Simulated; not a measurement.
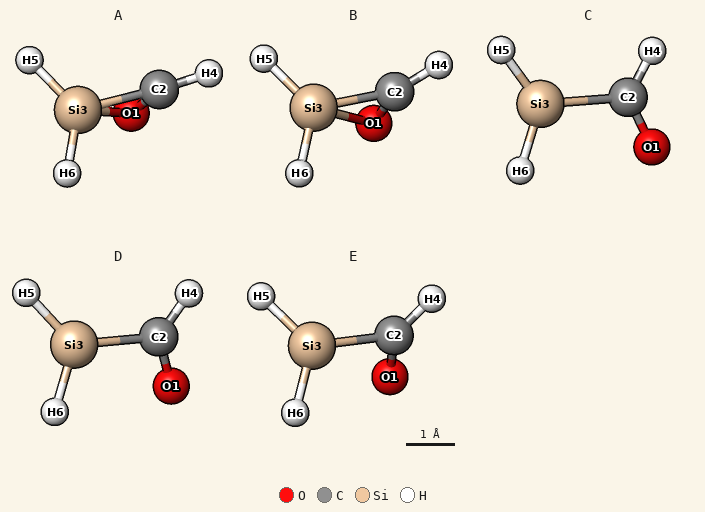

5 geometries from one relaxation of CH3OSi (charge +1), in shuffled order. The picture is a ball-and-stick view, seen at a tilt.

Level of theory: RKS PBE0-D4/def2-TZVP. Settings: force threshold 0.005 eV/Å; at most 200 steps.

> Put them in the order of the run, from the start to the converged end.

C, D, E, B, A. They are steps 0, 11, 14, 16, 24, at +0.967 eV, +0.911 eV, +0.735 eV, +0.229 eV relative to the last. After 22 accepted moves (24 points after the start) the energy has fallen by 0.967 eV. Largest force component: 1 eV/Å at the start, 0.0017 eV/Å at the end. The line search rejected the trial steps at points 10, 21 of the run. The forces were under the threshold at step 7, but the run went on from there. The largest move after the best rigid fit is that of O1, 1.35 Å. Largest moves by element: O 1.35 Å, H 0.82 Å, C 0.31 Å, Si 0.20 Å. Among the contacts that change: O1–Si3 2.702 → 1.816 Å, C2–Si3 1.982 → 1.813 Å, O1–C2 1.190 → 1.252 Å, C2–H4 1.104 → 1.094 Å. Among the angles between lasting bonds that change: O1–C2–Si3 114.5° → 69.9°, Si3–C2–H4 122.1° → 166.6°, C2–Si3–H5 125.1° → 117.2°. The run took 42 s on 2 threads of Arm Neoverse V1, with other jobs on the host.
